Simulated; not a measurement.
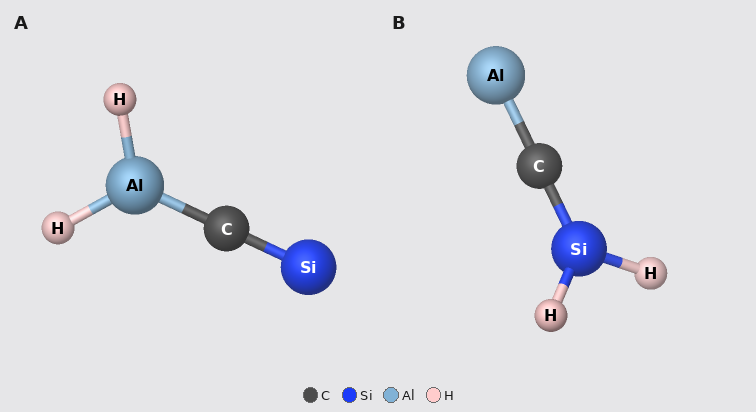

2 stationary structures of one formula. The species has charge −1 and is a spin singlet. Geometries: PBE0-D4/def2-TZVPD. Electronic energies: RHF-CCSD(T) (frozen core)/def2-TZVPPD, without zero-point energy. No frequency run is at hand to confirm each as a minimum.

> Which structure is the most stable?

A is lowest; B lies 0.859 eV above it.

Give E(B) − E(A) in eV at these levels too: PBE0-D4/def2-TZVPD; B3LYP-D4/def2-TZVPPD; PBE-D4/def2-TZVPPD; ωB97M-V/def2-TZVPPD; PBE0-D4/def2-TZVPPD; r2SCAN-D4/def2-TZVPPD; RHF-CCSD(T) (frozen core)/def2-TZVPPD.

```
                                level  E(B) − E(A) (eV)
                   PBE0-D4/def2-TZVPD            +0.722
                 B3LYP-D4/def2-TZVPPD            +0.776
                   PBE-D4/def2-TZVPPD            +0.687
                  ωB97M-V/def2-TZVPPD            +0.878
                  PBE0-D4/def2-TZVPPD            +0.720
                r2SCAN-D4/def2-TZVPPD            +0.802
RHF-CCSD(T) (frozen core)/def2-TZVPPD            +0.859
```

Time and hardware: 14 timed runs behind this (inputs of 5 atoms) needed 1.6 to 94 s of wall time each (median 3.4 s), on 2 threads of Arm Neoverse V1. For example: PBE-D4/def2-TZVPPD (2 runs), 1.6 s each; PBE0-D4/def2-TZVPD relaxation, 94 s. Each time covers all that its run computed. The hosts were shared with other jobs. The program was a development build.
